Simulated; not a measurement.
# Bands of P along high-symmetry lines

Two layers of P, with a = 3.251 Å in the plane. The bands below were calculated with the PBE functional (a plane-wave cutoff of 420 eV and 6 × 6 × 1 k-points). Dots are the computed points. Zero is the top of the valence band.

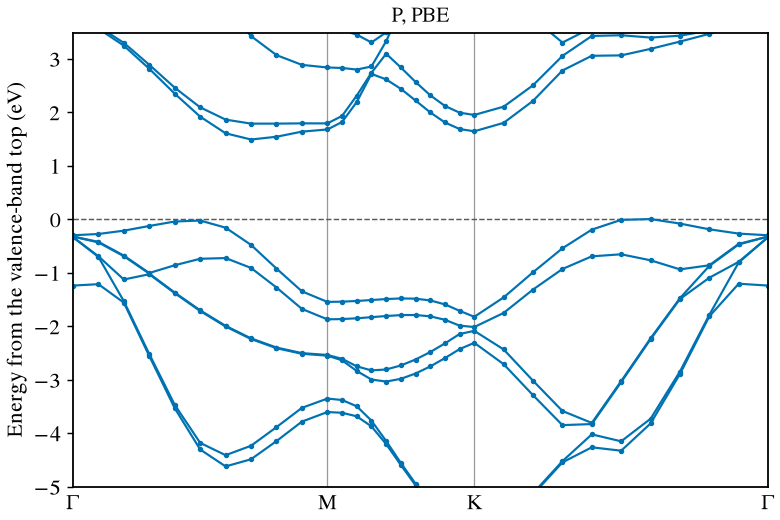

On the lines shown, the highest filled state is between Γ and K (about 40 % of the way from Γ), the lowest empty one between M and Γ (about 30 % of the way from M). That makes an indirect gap of 1.49 eV. Vertical transitions start at 1.76 eV, between M and Γ (about 40 % of the way from M). Gaps from PBE tend to fall short of measured ones, often by a third or more.

```
point  highest filled (eV)  lowest empty (eV)  difference (eV)
    Γ                −0.30               3.68             3.98
    M                −1.55               1.67             3.22
    K                −1.83               1.64             3.47
```

Some of these levels lie outside the frame of the plot.

The run (SCF and bands, PBE, P, 4 atoms, k-mesh 6×6×1, cutoff 420 eV) took 9.4 s on 1 × NVIDIA H100 80GB HBM3 (shared by up to 6 runs) with 3 threads of AMD EPYC 7R13 (Zen 3), shared host.
